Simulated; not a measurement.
## Single-point calculation, with input and output: TlCl

TlCl (2 atoms in the cell), computed with DFT r2SCAN, scalar-relativistic, plane waves, PAW, no spin polarisation.

It belongs to a series of runs on one base structure; here: states of the whole zone by energy, transport at constant relaxation time. Figures and captions count atoms from 1; the log counts them from 0 in places.

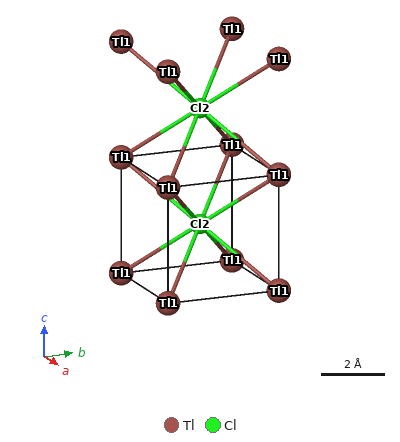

**Figure 1.** The input geometry (ball-and-stick view of the cell of the calculation, repeated 1 × 1 × 2, seen slightly off an axis; atoms are numbered from 1 in the order of the input). An atom can appear more than once, as a periodic image. Near neighbours in the periodic cell (some may lie outside the picture): Tl has 8 Cl at 3.32 Å; Cl has 8 Tl at 3.32 Å.

**Summary**

| quantity | value |
| --- | --- |
| outcome | converged |
| space group (tolerance 0.01 Å) | Pm-3m (221) |
| electrons treated | 20 |
| free energy | −12544.4554 eV |
| Fermi energy | 6.172 eV |
| gap on the k-point mesh | 2.50 eV |
| pressure | 0.10 GPa |
| largest force (length of the vector) | under 0.001 eV/Å |
| hardware | 4 threads of Arm Neoverse V2, 112 GiB of memory available, shared host |
| wall time | 19 s (CPU time 72 s) |
| peak memory | 0.71 GiB |

**Notes**

Spin–orbit coupling is left out, which matters for Tl.

**Input**
```yaml
crystal:
  lattice:
    - [3.8339977844, 0.0, 0.0]
    - [0.0, 3.8339977844, 0.0]
    - [0.0, 0.0, 3.8339977844]
  atoms:
    - { symbol: Tl, position: [0.0, 0.0, 0.0] }
    - { symbol: Cl, position: [0.5, 0.5, 0.5] }
basis:
  ecutwfc: 500
  ecutrho_ratio: 4
kpoints:
  mp_grid: { grid: [10, 10, 10] }
hamiltonian:
  xc: r2scan
scf:
  occupations: { method: gaussian, width: 0.05 }
output:
  forces: true
  stress: true
  eigenvalues: true
  states_by_energy: { minimum_broadening: 0.025 }
```

Launch command:
```bash
dft run input.yaml --threads 4 --pin off --max-ram 9216MiB --backend cpu --events-out ev --progress --plain --runs-dir out
```

**Output**
```
Engine: dft, aarch64-unknown-linux-gnu
Pseudopotentials: kind: paw
Pseudopotential: Tl, paw, valence charge 13, recommended cutoff 500 eV (meta_gga), Tl.paw
Pseudopotential: Cl, paw, valence charge 7, recommended cutoff 500 eV (meta_gga), Cl.paw
Functional definition: r2SCAN
  parameter k0 = 0.174
  parameter k1 = 0.065
  parameter a1 = 4.9479
  exchange = r2scan_x(k0 = k0, k1 = k1, a1 = a1)
  correlation = r2scan_c
Crystal: 2 atoms, lattice volume = 56.358 Å³
Basis set: ecut = 500 eV, 1365 PW (Γ), exchange–correlation on 120×120×120 points (64 copies of the dense FFT grid, shifted against one another)
Bands: 14, of which v1, the nominal top of the filled ones, is band 10 counted from 1 (9 counted from 0)
Symmetry: 48 space group operations
Space group: Pm-3m (ITA 221), of the structure as read, at distance tolerance 3.8e-5 Å
k-points: 56 of 1000
Non-local potential: Tl, projectors of the file, l = 0: 2, l = 1: 2, l = 2: 2, l = 3: 1
Non-local potential: Cl, projectors of the file, l = 0: 2, l = 1: 2, l = 2: 2
PAW form: soft (Blöchl's): semilocal exchange-correlation on the pseudo side does not see the compensation charge
PAW frozen core: Tl, regenerated for the run's functional (the file was generated under x = pbe(κ = 0.804, μ = 0.2195149727645171), c = pbe(β = 0.06672455060314922))
PAW frozen core: Cl, regenerated for the run's functional (the file was generated under x = pbe(κ = 0.804, μ = 0.2195149727645171), c = pbe(β = 0.06672455060314922))
PAW one-centre angular grid: Tl, 590 points (default); XC on 160 Gauss nodes
PAW one-centre angular grid: Cl, 302 points (default); XC on 160 Gauss nodes
Initial density: superposition of atomic densities (neutral atoms: chi_scale 0, normalization atom), corrected by the library's trained network
Initial wavefunctions: pseudopotential atomic-orbital guess
Functional: x = r2scan, c = r2scan; τ floored in thin density (d = 2e-4 eV/Å³)
SCF iter   1: F=—  HF=-12544.459173 eV  |F-HF|=—  |Δ(HF+E_count)|=         —  Δρ=6.84e-3  dr2=2.04e-2  dr2_τ=2.94e-3  ethr=1.77e-3  ⟨swp⟩=6.2  Hψ=4548  notcnv=0
preconditioner: auto → none  [insulator: Δε(μ)=2.487 eV  Ē_g=14.279 eV  σ=0.050 eV  W_gap=1.00  n_scr=6 (ndim 8)  ℏωp=22.1 eV  f_vac=0.000  D(μ)=0.00/eV (n_scr^D=0)  ε∞_Penn≈3.4]
SCF iter   2: F=—  HF=-12544.455371 eV  |F-HF|=—  |Δ(HF+E_count)|=   3.80e-3  Δρ=1.64e-3  dr2=9.89e-4  dr2_τ=5.46e-4  ethr=1.02e-4  ⟨swp⟩=2.0  Hψ=1962  notcnv=0
SCF iter   3: F=—  HF=-12544.455379 eV  |F-HF|=—  |Δ(HF+E_count)|=   8.10e-6  Δρ=7.17e-4  dr2=1.51e-4  dr2_τ=1.22e-5  ethr=4.94e-6  ⟨swp⟩=1.2  Hψ=795  notcnv=0
SCF iter   4: F=—  HF=-12544.455375 eV  |F-HF|=—  |Δ(HF+E_count)|=   3.84e-6  Δρ=1.48e-4  dr2=1.56e-5  dr2_τ=3.29e-6  ethr=7.53e-7  ⟨swp⟩=2.4  Hψ=1124  notcnv=0
SCF iter   5: F=—  HF=-12544.455370 eV  |F-HF|=—  |Δ(HF+E_count)|=   5.61e-6  Δρ=3.54e-5  dr2=2.70e-7  dr2_τ=1.94e-8  ethr=7.81e-8  ⟨swp⟩=2.0  Hψ=1251  notcnv=0
SCF iter   6: F=-12544.455370 eV  HF=-12544.455370 eV  |F-HF|=2.97e-9  |Δ(HF+E_count)|=   2.68e-7  Δρ=3.60e-6  dr2=8.76e-9  dr2_τ=1.79e-9  ethr=5.00e-10  ⟨swp⟩=5.9  Hψ=3747  notcnv=0
SCF 1 converged in 6 iterations: F = -12544.455370 eV  dr2 = 8.76e-9
  greatest PAW one-centre occupation: 0.965 electrons in one spin orbital (limit 2), on the Tl atom at site 0 (counted from 0), in its partial waves of l = 2
```

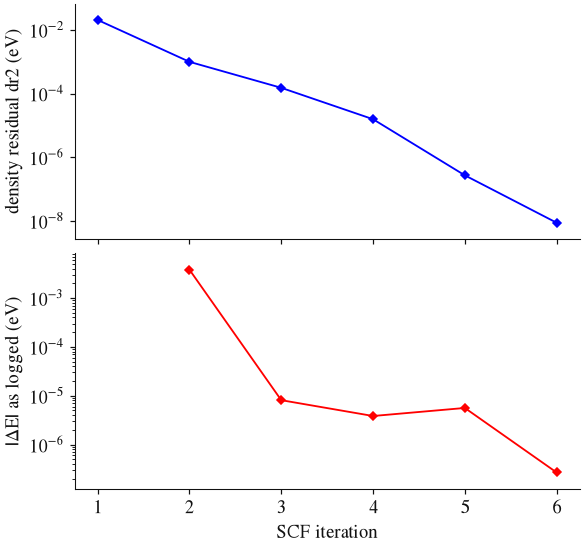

**Figure 2.** Convergence of the self-consistent field: density residual dr2 and size of the energy change against the SCF iteration. The residual falls at every step.

```
NSCF: frozen V_eff on 8 k-points
SCF converged after 6 iterations
Free energy (F): -12544.455370 eV
Harris-Foulkes:  -12544.455370 eV  (|F-HF|=2.97e-9)
Internal energy: -12544.455370 eV  (E = F + TS)
E sigma→0 (E₀):  -12544.455370 eV
Fermi energy:    6.171503 eV
--- Per-component energies (eV) ---
  E_band       = -49.939543
  E_kinetic    = 492.796384
  E_local      = -1194.064022  (includes V_loc(G=0)·N_el)
  E_nonlocal   = 346.519791
  E_hartree    = 424.181056
  E_xc         = -323.667528
  E_vxc        = -292.214088  (∫ρ·V_xc dr)
  E_paw        = -10855.509777  (= ΣΔE_a)
  E_vpaw       = -270.468774  (= ΣTr[D̂ρ^β])
  E_aug_tail   = 0.000053  (compensation charges beyond the density's cutoff)
  E_vtau       = 19.130863  (kinetic-family band-sum trace: ∫τ·v_τ [+ j·A + Jᵃ·Aᵃ] dr)
  E_ewald      = -1435.614681
  E_core_change = 0.903354  (= ΣΔE_core)
  E_smearing   = -0.000000  (= −TS)
  E_closure    = 0.000000  (closes the sum)
  Σ components = -12544.455370   (vs F -12544.455370, Δ=0.00e0)
--- Forces (eV/Å), atoms counted from 1 ---
  atom   1  Tl    -0.00000000     0.00000000    -0.00000000
  atom   2  Cl     0.00000000     0.00000000     0.00000000
  max |Σ_I F_I| component: 1.41e-30 eV/Å
--- Stress (GPa, compression-positive) ---
        0.099304       0.000000       0.000000
        0.000000       0.099304       0.000000
        0.000000       0.000000       0.099304
  P = ⅓ Tr σ = 0.0993 GPa (0.993 kbar)
--- Band table (eV; the first three rows and the last of 56) ---
  k-point 0: bands = ["-9.4950", "-5.3979", "-5.3979", "-5.1474", "-5.1474", "-5.1474", "0.4205", "3.3041", "3.3041", "3.3041", "13.2265", "13.2265", "13.2654", "13.2654"]
  k-point 1: bands = ["-9.4724", "-5.3966", "-5.3809", "-5.1552", "-5.1552", "-5.1467", "0.3105", "3.3424", "3.3424", "3.4042", "12.0033", "13.1365", "13.1365", "13.2883"]
  k-point 2: bands = ["-9.4122", "-5.3931", "-5.3369", "-5.1754", "-5.1754", "-5.1448", "0.0396", "3.4448", "3.4448", "3.6882", "10.5276", "12.8010", "12.8010", "13.4675"]
  k-point 55: bands = ["-8.9388", "-5.3268", "-5.3268", "-5.3268", "-5.0831", "-5.0831", "2.7913", "2.7913", "2.7913", "2.8119", "7.8260", "7.8260", "7.8260", "18.6398"]
```

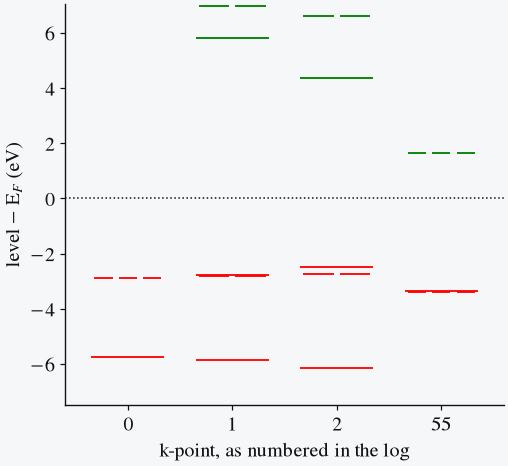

**Figure 3.** Kohn–Sham levels near the Fermi level (dotted) at the few k-points that the log prints; levels within 0.02 eV of each other stand side by side. Among these points the highest filled and lowest empty levels are 4.14 eV apart; the gap on the full mesh, 2.50 eV, has an edge at a point that isn't printed.
